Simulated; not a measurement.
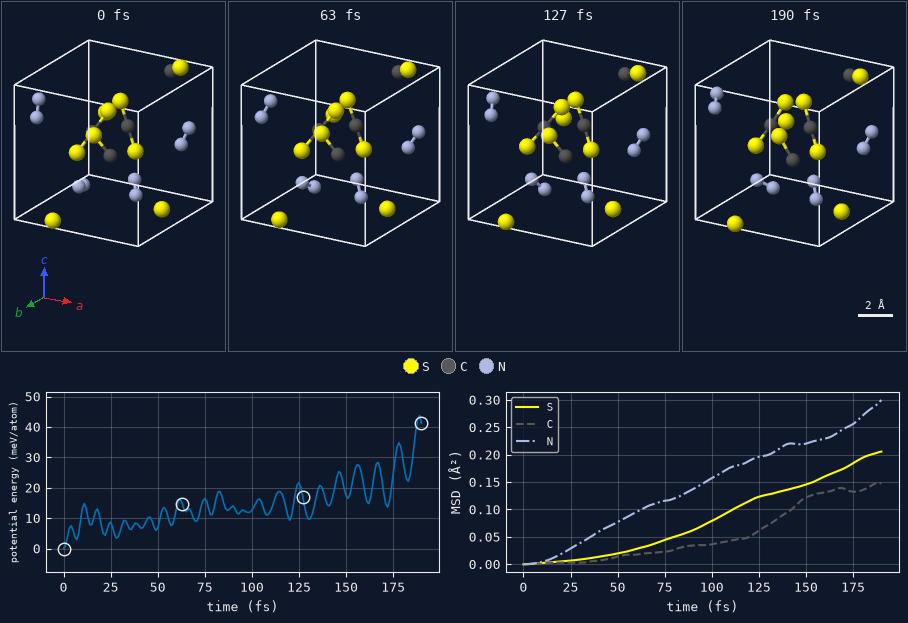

Molecular dynamics of a periodic cell with 4 CS2 + 4 N2 at 1.095 g/cm³, 190 fs long. Frames and the history of the run. A ball-and-stick model of the simulation cell, seen from a free direction.

The calculation used an electronic-structure code, DFT PBE, scalar-relativistic, plane waves, PAW. Run with plane-wave cutoff 420 eV; k-point mesh 1 × 1 × 1; Fermi-Dirac smearing 0.05 eV; Langevin thermostat (NVT); set temperature 350 K; time step 1 fs; friction 0.02 per fs.

Input
```yaml
crystal:
  lattice:
    - [8.581681, 0.0, 0.0]
    - [0.0, 8.581681, 0.0]
    - [0.0, 0.0, 8.581681]
  atoms:
    - { symbol: S, position: [0.06066081, 1.03258225, 0.3150522] }
    - { symbol: C, position: [0.1801418, 1.00889995, 0.179826] }
    - { symbol: S, position: [0.30058489, 0.98378214, 0.04559924] }
    - { symbol: S, position: [0.73861684, -0.00331013, 0.94287424] }
    - { symbol: C, position: [0.76893129, 0.17191089, 0.98118509] }
    - { symbol: S, position: [0.7994078, 0.34738575, 1.01888773] }
    - { symbol: S, position: [0.53323684, 0.62568183, 0.78991986] }
    - { symbol: C, position: [0.47892937, 0.74434958, 0.66200022] }
    - { symbol: S, position: [0.42320519, 0.86271591, 0.53505685] }
    - { symbol: S, position: [0.40449708, 0.24829396, 0.71135051] }
    - { symbol: C, position: [0.48760628, 0.28589906, 0.55311315] }
    - { symbol: S, position: [0.57057583, 0.32188468, 0.3944643] }
    - { symbol: "N", position: [0.02139741, 0.70725635, 0.80173472] }
    - { symbol: "N", position: [0.03477704, 0.75740793, 0.68409533] }
    - { symbol: "N", position: [0.79387845, 0.70584491, 0.35825377] }
    - { symbol: "N", position: [0.78846602, 0.67872186, 0.23232649] }
    - { symbol: "N", position: [0.29223273, 0.55803658, 0.16968478] }
    - { symbol: "N", position: [0.20784283, 0.47810094, 0.11239095] }
    - { symbol: "N", position: [-0.02746457, 0.37605131, 0.54431792] }
    - { symbol: "N", position: [-0.01491761, 0.29190595, 0.64112086] }
basis:
  ecutwfc: 420.0
kpoints:
  mp_grid: { grid: [1, 1, 1] }
hamiltonian:
  xc: pbe
scf:
  occupations: { method: fermi_dirac, width: 0.05 }
  lower_state_search: "off"
md:
  timestep: 1
  n_steps: 190
  ensemble: nvt_langevin
  temperature: 350.0
  initial_velocities: maxwell_boltzmann
  seed: 51383
  friction: 0.02
```

Command:
```bash
dft run input.yaml --threads 1 --pin off --max-ram 3072MiB --backend cpu --events-out ev --progress --plain --runs-dir out
```

> What do the frames and curves show?

In the second half of the run the atoms are, in the root-mean-square, this far from where they began (common drift taken out): N 0.47 Å, S 0.37 Å, C 0.31 Å. The heavy atoms stay within a fraction of a molecule's size of their starting places; so short a run doesn't tell a liquid from a solid. Over the second half the temperature averages 316 K (spread ±50 K). The potential energy still changes at the end, so equilibrium isn't shown. The potential energy in the second half lies on average 19.7 meV per atom above the first frame.

Cost: 10 min on 1 thread of Arm Neoverse V1 (shared host), peak memory 0.53 GiB.
